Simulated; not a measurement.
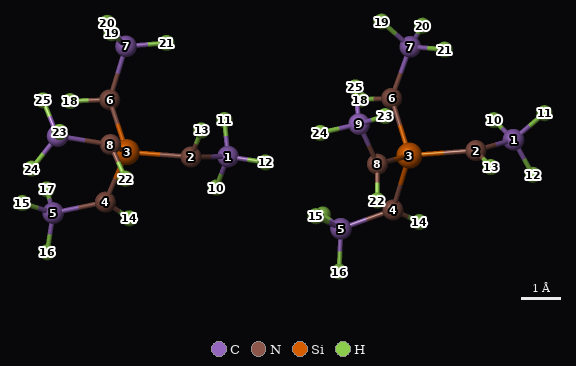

Two geometries of C4H16N4Si (coarse preliminary run), drawn at one scale. One is the start of a relaxation, the other its converged end. A ball-and-stick model, seen from a free direction.

Computed with RKS PBE-D4/def2-SVP. Set-up: force threshold 0.03 eV/Å; at most 200 steps.

### Which of the two is the end point?

The right one is the relaxed one. The start comes from a force field. After 18 accepted moves (20 points after the start) the energy has fallen by 238.7 kJ/mol. The largest force component goes from 8.7 to 0.027 eV/Å. The line search rejected the trial steps at points 7, 16 of the run, counted from 0. The atom that moves furthest after the best rigid fit is H10 (1.77 Å). Largest moves by element: H 1.77 Å, N 0.76 Å, C 0.50 Å, Si 0.20 Å. Among the contacts that change: Si3–N4 1.544 → 1.744 Å, C9–H23 1.015 → 1.118 Å, Si3–N8 1.646 → 1.740 Å, C1–H12 1.036 → 1.119 Å. Among the angles between lasting bonds that change: Si3–N8–H22 102.3° → 117.5°, Si3–N2–H13 104.0° → 116.7°, Si3–N6–H18 105.2° → 117.5°.

Time and hardware: the run behind this (25 atoms in its input) needed 42 s of wall time on one NVIDIA H100 GPU, with 4 threads of AMD EPYC 7R13. The host and GPU were shared, and the program was a development build.
